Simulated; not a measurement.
# Phonon sideband, S = 44.9

A model of a colour centre with displaced harmonic modes; the modes are chosen for illustration and stand for no material. The left panel shows three vibrations and how strongly an electronic transition excites each, the right one the spectrum that follows at 150 K. The transition without any vibration lies at 5.714 eV (dashed).

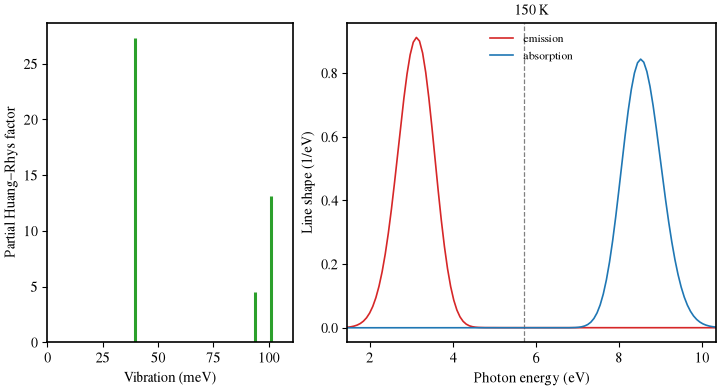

The Huang–Rhys factors add up to 44.92, the mean number of quanta that the transition leaves behind at low temperature. The mode at 100.8 meV carries the largest part of the relaxation energy, which is 2.83 eV in all. At absolute zero the zero-phonon line has a share exp(−44.92) = 3.1 × 10⁻²⁰ of the line shape, before the factor of the photon energy that emission and absorption add, so the spectrum is all sideband. Emission peaks at 3.125 eV and absorption at 8.525 eV, on either side of the zero-phonon line.

Unless a measurement is named, the values are calculated.

Measured cost: 1 s on 1 thread of AMD EPYC 7R43 (Zen 3), shared host (sum-sidebands (post-processing)).
